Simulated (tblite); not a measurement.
# Geometry relaxation of Ge$_{27}$H$_{32}$

System: Ge$_{27}$H$_{32}$.
Method: GFN2-xTB geometry optimisation, gas phase (tblite 0.8.0).

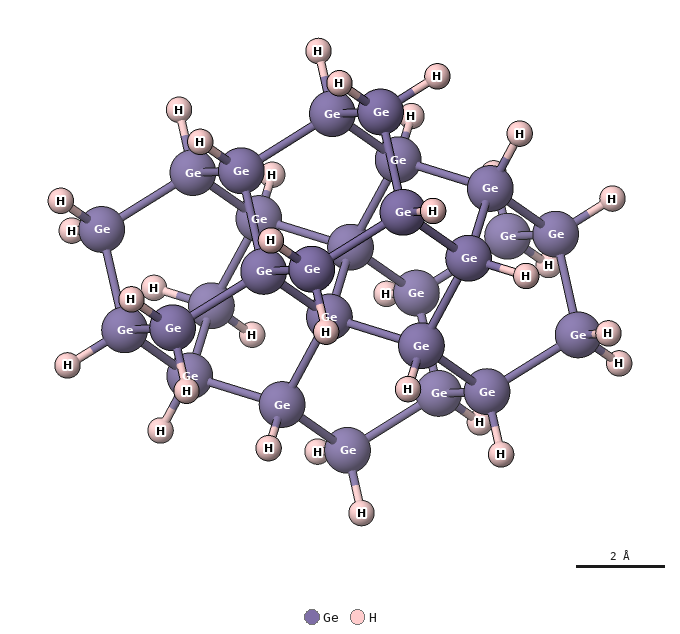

*The structure as given in the input (ball-and-stick view, seen at an oblique angle). Sticks mark near contacts.*

Bond lengths as drawn: Ge–Ge 2.44 to 2.46 Å and Ge–H 1.52 to 1.54 Å.

**Results in brief**

```csv
quantity,value
outcome,converged
total energy,−1872.1549 eV
HOMO,−9.79 eV
LUMO,−6.61 eV
point group,C1
dipole moment,0.20 D
hardware,"4 CPU threads, shared host"
wall time,18 s (CPU time 25 s)
peak memory,0.17 GiB
```

**Input file**
```
{"job": {"kind": "relax", "xc": "GFN2-xTB", "basis": "xTB"}, "charge": 0, "multiplicity": 1}
Ge    -2.334600     2.210200    -3.309800
Ge    -4.343100     1.059700    -0.048400
Ge    -4.334700     1.054800    -2.490500
Ge    -4.340600    -1.248400    -3.314400
Ge    -2.340500    -2.408900    -0.038100
Ge    -2.342800    -2.408200    -2.494100
Ge    -2.339400     2.213700     3.221800
Ge    -2.336100     2.214700     0.776600
Ge    -4.337200    -1.254900     0.774700
Ge     1.658600     2.211200    -3.306600
Ge     3.659700     1.055900    -0.043600
Ge     3.659300     1.055100    -2.491500
Ge     3.658400    -1.252100    -3.303200
Ge    -0.336900     1.056500    -0.044200
Ge    -0.341300     1.062200    -2.491300
Ge    -0.341000    -1.252200    -3.301900
Ge     1.661800    -2.405800    -0.040600
Ge     1.660300    -2.411100    -2.492500
Ge     1.660800     2.213800     3.227600
Ge     1.664200     2.212900     0.777800
Ge     3.659500     1.060900     4.043300
Ge     3.660900    -1.251300     3.224900
Ge     3.665200    -1.248200     0.781700
Ge    -0.343300     1.052800     4.040300
Ge    -0.338600    -1.250200     3.226000
Ge    -0.345200    -1.253700     0.777600
Ge     1.662100    -2.405400     4.041100
H     -2.340100     2.212600    -4.837000
H     -2.338900     3.654900    -2.800200
H     -5.588000     1.778700     0.471900
H     -5.585500     1.778900    -3.002600
H     -4.341800    -1.251500    -4.838000
H     -5.590100    -1.974000    -2.800100
H     -2.337400    -3.851500     0.472200
H     -2.338300    -3.848400    -3.004800
H     -3.588200     1.492900     3.732200
H     -2.340300     3.654600     3.731000
H     -2.338600     3.657000     0.262500
H     -5.588000    -1.978000     0.265000
H     -4.344700    -1.249400     2.306300
H      1.661300     2.209700    -4.834400
H      1.667300     3.648900    -2.794500
H      4.915900     1.779300     0.464900
H      4.913600     1.777800    -3.003300
H      3.658100    -1.251100    -4.835800
H      4.909100    -1.972500    -2.801600
H     -0.336700    -1.252700    -4.838800
H      1.661100    -3.847600     0.470800
H      1.663000    -3.849800    -3.001300
H      1.663300     3.655200     3.737100
H      1.660500     3.647200     0.268200
H      4.917600     1.779600     3.531500
H      3.661400     1.056700     5.571900
H      4.907600    -1.975700     3.732100
H      4.911700    -1.975000     0.266600
H     -0.339600     1.060100     5.572400
H     -1.581700    -1.979800     3.733200
H      1.664100    -2.400100     5.571100
H      1.661500    -3.850900     3.535800
```

The first line tells a small driver script what to run in tblite; the rest is the geometry in Å.

Launched with:
```bash
OMP_NUM_THREADS=4 python <driver script> task.json out
```

**Log**
```
step      E/eV     max force
  0   -1871.73769    0.644
  1   -1871.81201    0.515
  2   -1871.96946    0.273
  3   -1871.99343    0.231
  4   -1872.04776    0.175
  5   -1872.05444    0.147
  6   -1872.07404    0.141
  7   -1872.08416    0.146
  8   -1872.09149    0.125
  9   -1872.09547    0.113
 10   -1872.10080    0.134
 11   -1872.10722    0.137
 12   -1872.11473    0.142
 13   -1872.12221    0.140
 14   -1872.12962    0.133
 15   -1872.13594    0.115
 16   -1872.14004    0.121
 17   -1872.14211    0.082
 18   -1872.14324    0.039
 19   -1872.14410    0.040
 20   -1872.14492    0.060
 21   -1872.14582    0.073
 22   -1872.14696    0.064
 23   -1872.14834    0.063
 24   -1872.14969    0.057
 25   -1872.15070    0.051
 26   -1872.15142    0.046
 27   -1872.15199    0.035
 28   -1872.15247    0.030
 29   -1872.15284    0.031
 30   -1872.15315    0.033
 31   -1872.15346    0.028
 32   -1872.15375    0.029
 33   -1872.15402    0.027
 34   -1872.15426    0.031
 35   -1872.15450    0.028
 36   -1872.15471    0.025
 37   -1872.15487    0.015
```

**Trajectory as extended XYZ (Å, eV, eV/Å), 2 of the 24 frames kept, from step=0 to step=37**
```
59
Properties=species:S:1:pos:R:3:forces:R:3 step=0 energy=-1871.73769
Ge   -2.3346    2.2102   -3.3098   -0.2830  -0.3350   0.2710
Ge   -4.3431    1.0597   -0.0484    0.1750  -0.1750  -0.0310
Ge   -4.3347    1.0548   -2.4905    0.1100  -0.0730  -0.1450
Ge   -4.3406   -1.2484   -3.3144    0.2870   0.1490   0.3000
Ge   -2.3405   -2.4089   -0.0381   -0.2790   0.1240  -0.1440
Ge   -2.3428   -2.4082   -2.4941   -0.2490   0.2330  -0.0900
Ge   -2.3394    2.2137    3.2218    0.4380  -0.0950  -0.1510
Ge   -2.3361    2.2147    0.7766   -0.4070  -0.2380   0.3820
Ge   -4.3372   -1.2549    0.7747    0.2180   0.2530  -0.2070
Ge    1.6586    2.2112   -3.3066    0.2470  -0.4180   0.2310
Ge    3.6597    1.0559   -0.0436    0.0310  -0.0130  -0.3190
Ge    3.6593    1.0551   -2.4915   -0.1220  -0.0600  -0.1290
Ge    3.6584   -1.2521   -3.3032   -0.3030   0.1870   0.1610
Ge   -0.3369    1.0565   -0.0442   -0.0310   0.3790  -0.0130
Ge   -0.3413    1.0622   -2.4913    0.0390   0.3200  -0.5580
Ge   -0.3410   -1.2522   -3.3019    0.0110  -0.3350   0.1230
Ge    1.6618   -2.4058   -0.0406    0.2210   0.1180  -0.2800
Ge    1.6603   -2.4111   -2.4925    0.2060   0.2530  -0.1100
Ge    1.6608    2.2138    3.2276    0.1470  -0.2520   0.1530
Ge    1.6642    2.2129    0.7778    0.1990  -0.1680   0.3120
Ge    3.6595    1.0609    4.0433   -0.2230  -0.2060  -0.2760
Ge    3.6609   -1.2513    3.2249   -0.1940   0.1400   0.1480
Ge    3.6652   -1.2482    0.7817   -0.0710   0.0000   0.2650
Ge   -0.3433    1.0528    4.0403   -0.2890   0.2740  -0.1610
Ge   -0.3386   -1.2502    3.2260    0.4440  -0.0340   0.2820
Ge   -0.3452   -1.2537    0.7776   -0.1000  -0.4230   0.2210
Ge    1.6621   -2.4054    4.0411    0.0270   0.3270  -0.2260
H    -2.3401    2.2126   -4.8370    0.0380   0.2280   0.1080
H    -2.3389    3.6549   -2.8002    0.0310  -0.0720  -0.2670
H    -5.5880    1.7787    0.4719   -0.0560   0.0360   0.0480
H    -5.5855    1.7789   -3.0026   -0.0360   0.0090  -0.0350
H    -4.3418   -1.2515   -4.8380   -0.2030  -0.1250   0.0700
H    -5.5901   -1.9740   -2.8001    0.0480   0.0380  -0.2790
H    -2.3374   -3.8515    0.4722    0.0420  -0.0300   0.0500
H    -2.3383   -3.8484   -3.0048    0.0190  -0.0810  -0.0350
H    -3.5882    1.4929    3.7322    0.0160   0.2520   0.0150
H    -2.3403    3.6546    3.7310   -0.2120  -0.1550   0.0830
H    -2.3386    3.6570    0.2625    0.0570   0.0400  -0.0360
H    -5.5880   -1.9780    0.2650    0.0700   0.0330   0.2710
H    -4.3447   -1.2494    2.3063   -0.1810  -0.1240  -0.1200
H     1.6613    2.2097   -4.8344   -0.0310   0.2390   0.1240
H     1.6673    3.6489   -2.7945   -0.0320  -0.0050  -0.2530
H     4.9159    1.7793    0.4649   -0.0100  -0.0040   0.0500
H     4.9136    1.7778   -3.0033    0.0160  -0.0030  -0.0200
H     3.6581   -1.2511   -4.8358    0.1960  -0.1210   0.1770
H     4.9091   -1.9725   -2.8016   -0.0090   0.0100  -0.2490
H    -0.3367   -1.2527   -4.8388   -0.0020   0.0350  -0.0060
H     1.6611   -3.8476    0.4708   -0.0280  -0.0360   0.0580
H     1.6630   -3.8498   -3.0013   -0.0190  -0.0990  -0.0450
H     1.6633    3.6552    3.7371   -0.0290   0.0660   0.0320
H     1.6605    3.6472    0.2682   -0.0280   0.1200  -0.0910
H     4.9176    1.7796    3.5315   -0.0920  -0.0480   0.2840
H     3.6614    1.0567    5.5719    0.1970   0.1290  -0.1220
H     4.9076   -1.9757    3.7321    0.0580  -0.0330   0.0510
H     4.9117   -1.9750    0.2666    0.0340  -0.0050  -0.0560
H    -0.3396    1.0601    5.5724    0.0210  -0.0250   0.0490
H    -1.5817   -1.9798    3.7332   -0.1060  -0.0230   0.0060
H     1.6641   -2.4001    5.5711   -0.0140  -0.2320  -0.1380
H     1.6615   -3.8509    3.5358   -0.0040   0.0560   0.2640
59
Properties=species:S:1:pos:R:3:forces:R:3 step=37 energy=-1872.15487
Ge   -2.4210    2.1719   -3.3373   -0.0030   0.0040  -0.0040
Ge   -4.4055    1.0573   -0.0745   -0.0130   0.0020  -0.0010
Ge   -4.4147    1.0524   -2.5261   -0.0020  -0.0060   0.0020
Ge   -4.3707   -1.2297   -3.3418   -0.0070  -0.0010   0.0000
Ge   -2.3983   -2.3924   -0.0619    0.0020  -0.0030   0.0000
Ge   -2.4031   -2.3946   -2.5216   -0.0030  -0.0040   0.0000
Ge   -2.3454    2.2445    3.2351   -0.0010  -0.0120   0.0050
Ge   -2.4001    2.1447    0.8116   -0.0090  -0.0010  -0.0060
Ge   -4.3645   -1.2209    0.7528   -0.0050  -0.0010  -0.0020
Ge    1.7272    2.1727   -3.3491   -0.0120   0.0090  -0.0010
Ge    3.6834    1.0323   -0.0893    0.0050   0.0030  -0.0040
Ge    3.7158    1.0403   -2.5447    0.0070   0.0000   0.0090
Ge    3.6962   -1.2345   -3.3677    0.0080  -0.0060   0.0050
Ge   -0.3455    1.0766   -0.0917   -0.0020  -0.0090  -0.0050
Ge   -0.3451    1.0883   -2.6165   -0.0040   0.0050  -0.0010
Ge   -0.3444   -1.3057   -3.2940   -0.0090   0.0010   0.0030
Ge    1.7245   -2.3555   -0.0847    0.0030  -0.0010   0.0040
Ge    1.7272   -2.3828   -2.5432   -0.0030  -0.0070  -0.0070
Ge    1.6924    2.1661    3.3199   -0.0090   0.0010   0.0060
Ge    1.6968    2.1433    0.8550   -0.0040   0.0080  -0.0010
Ge    3.6768    1.0190    4.1073    0.0070   0.0130   0.0010
Ge    3.7071   -1.2656    3.3145    0.0020  -0.0050  -0.0040
Ge    3.7026   -1.2342    0.8606    0.0070  -0.0070  -0.0090
Ge   -0.3818    1.1126    4.0824    0.0010   0.0090   0.0040
Ge   -0.2692   -1.2058    3.2798   -0.0060   0.0020  -0.0040
Ge   -0.3489   -1.2923    0.7922   -0.0130  -0.0030  -0.0070
Ge    1.6997   -2.3755    4.0845   -0.0030  -0.0070  -0.0010
H    -2.4397    2.3137   -4.8543    0.0040   0.0010   0.0060
H    -2.3936    3.6289   -2.8961    0.0010  -0.0010  -0.0050
H    -5.6588    1.7643    0.4669    0.0050  -0.0010  -0.0020
H    -5.6507    1.7771   -3.0807   -0.0010   0.0010   0.0000
H    -4.4601   -1.2851   -4.8584   -0.0030  -0.0040   0.0040
H    -5.6318   -1.9759   -2.9222    0.0120   0.0030  -0.0090
H    -2.4379   -3.8393    0.4555    0.0010   0.0070  -0.0020
H    -2.4186   -3.8412   -3.0429    0.0030   0.0070   0.0040
H    -3.5967    1.5972    3.8147    0.0120   0.0060  -0.0030
H    -2.4406    3.6618    3.7756    0.0000   0.0020  -0.0030
H    -2.4046    3.6008    0.3085    0.0040   0.0000  -0.0030
H    -5.6343   -1.9806    0.3994    0.0040   0.0010   0.0070
H    -4.3972   -1.2340    2.2742    0.0020   0.0030   0.0040
H     1.7375    2.3222   -4.8647    0.0010  -0.0060   0.0020
H     1.7127    3.6280   -2.9019    0.0000  -0.0010   0.0000
H     4.9229    1.7821    0.4347    0.0010   0.0020   0.0060
H     4.9597    1.7777   -3.0661    0.0030   0.0040   0.0050
H     3.7989   -1.2938   -4.8820   -0.0030   0.0030  -0.0050
H     4.9539   -1.9757   -2.9356   -0.0050   0.0020  -0.0030
H    -0.3566   -1.3175   -4.8376    0.0050   0.0030   0.0020
H     1.7158   -3.8117    0.4157    0.0000   0.0010   0.0010
H     1.7389   -3.8382   -3.0383   -0.0020   0.0020   0.0050
H     1.7344    3.6325    3.7789    0.0000  -0.0060  -0.0020
H     1.6931    3.5972    0.3468    0.0020  -0.0060  -0.0020
H     4.9154    1.7723    3.6487    0.0080   0.0010   0.0000
H     3.7988    1.1015    5.6194   -0.0010  -0.0020   0.0100
H     4.9608   -1.9815    3.8340    0.0040  -0.0070   0.0030
H     4.9367   -1.9807    0.3191    0.0000   0.0030   0.0000
H    -0.3814    1.0827    5.6218    0.0000  -0.0030  -0.0070
H    -1.5115   -1.9595    3.7915    0.0030   0.0010  -0.0010
H     1.6866   -2.5116    5.5986    0.0000   0.0020   0.0070
H     1.6714   -3.8263    3.6322    0.0030  -0.0010  -0.0010
```

Hardware: 4 threads of Arm Neoverse N1. The machine was shared with other jobs.
